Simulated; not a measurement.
## Single-point calculation, with input and output: SiHClO

The run: single-point calculation of SiHClO. Method and program: B2PLYP/def2-TZVP, RKS.

The geometry was optimised with B3LYP/def2-SVP.

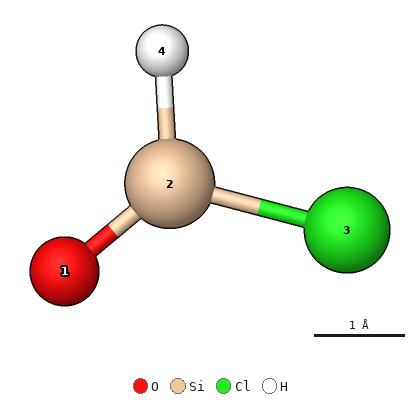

**Figure 1.** The structure (ball-and-stick view, seen on its broad side; atoms are numbered from 1 in the order of the input). Bond lengths as drawn: Cl–Si 2.05 Å, H–Si 1.48 Å and O–Si 1.53 Å.

**Input**
```yaml
crystal:
  periodic: [false, false, false]
  atoms:
    - symbol: O
      position_ang: [-0.077865, -0.856907, 1.502632]
    - symbol: Si
      position_ang: [0.341620, 0.086809, 0.376103]
    - symbol: Cl
      position_ang: [-0.557640, 1.868307, -0.075939]
    - symbol: H
      position_ang: [1.455785, -0.115709, -0.574296]
basis:
  gaussian:
    orbitals: def2-TZVP
correlation:
  frozen_orbitals: {Cl: 5, H: 0, O: 1, Si: 5}
hamiltonian:
  xc: {name: B2PLYP}
```

Run as:
```bash
dft run molecule.yaml --threads 1 --pin off --max-ram 3480MiB --events-out events.jsonl --progress --plain --runs-dir runs
```

**What the program printed**
```
Functional definition: B2PLYP
  name "B2PLYP"
  parameter a = 0.53
  parameter c = 0.27
  exchange = (1 - a)*b88_x + a*exact_x
  correlation = (1 - c)*lyp_c + c*(mp2_os + mp2_ss)
684 factors; integrals over basis functions are off by at most 9.4e-4 eV
mean field evaluation 1: about -22447.0948 eV, gradient 5.8e1 eV
mean field evaluation 2: about -22447.2765 eV, gradient 5.8e1 eV
mean field evaluation 4: about -22453.3826 eV, gradient 7.2e0 eV
mean field evaluation 8: about -22453.5422 eV, gradient 5.2e-1 eV
mean field evaluation 16: about -22453.5432 eV, gradient 2.3e-4 eV
mean field -22453.54315058 eV, -825.1524912256 hartree, gradient 3.4e-6 eV, S^2 0.000000; 0 other end points of the search recorded, 0 dependent functions left out
11 core orbitals not correlated: weight in the atoms' cores, before any rotation towards them, 1.000 or more for the frozen orbitals, at most 0.000 for the correlated occupied ones
reference -22453.54328889 eV, -825.1524963085 hartree; 9, 9 occupied and 91, 91 virtual orbitals, 684 factors
second order -18.06089402 eV of doubles, -0.00000000 eV of singles
Total energy: -22458.41973028 eV, -825.3317022240 hartree
```

**Key numbers**

```tsv
quantity	value
outcome	converged
total energy	−825.331702 hartree
SCF energy	−825.152496 hartree
basis functions	111
SCF solution under orbital rotations	stable
hardware	1 thread of AMD EPYC (Zen 5), 64 GiB of memory available, shared host
wall time	1.5 s
peak memory	0.17 GiB
```
